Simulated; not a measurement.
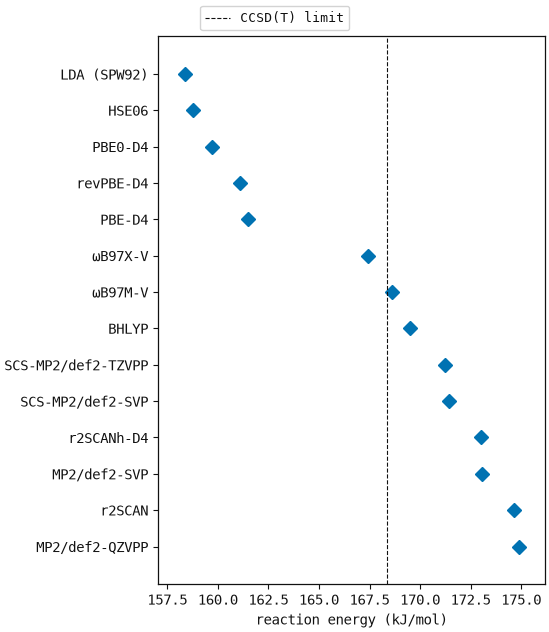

Electronic reaction energy of CH₅AlFN (C[NH][AlH][F]) + H₂ ([H][H]) → CH₆AlN (C[NH][AlH2]) + HF (F) (SMILES in brackets) at several levels (functionals in def2-TZVPP unless a basis is named), isolated molecules at PBE0-D4 triple-zeta geometries, minima by their frequencies, no zero-point or thermal terms. The line is frozen-core CCSD(T) at the basis limit (MP2 extrapolated from triple and quadruple zeta, plus CCSD(T) less MP2 in a smaller set). No dispersion term is added to HSE06, BHLYP and r2SCAN. The distance of SCS-MP2/def2-TZVPP, SCS-MP2/def2-SVP, MP2/def2-SVP and MP2/def2-QZVPP to the limit includes basis error.

Question: What range do the values span, the line included?

Answer: From 158.4 kJ/mol (LDA (SPW92)) to 174.9 kJ/mol (MP2/def2-QZVPP).

Question: Give the values.

Answer:
```tsv
level	kJ/mol	less CCSD(T) limit
LDA (SPW92)	158.4	−10.0
HSE06	158.8	−9.6
PBE0-D4	159.7	−8.7
revPBE-D4	161.1	−7.3
PBE-D4	161.5	−6.9
ωB97X-V	167.4	−1.0
ωB97M-V	168.6	0.3
BHLYP	169.5	1.2
SCS-MP2/def2-TZVPP	171.2	2.9
SCS-MP2/def2-SVP	171.4	3.0
r2SCANh-D4	173.0	4.6
MP2/def2-SVP	173.0	4.7
r2SCAN	174.7	6.3
MP2/def2-QZVPP	174.9	6.5
CCSD(T) limit	168.4	0.0
```

Note: one conformer of each flexible molecule.
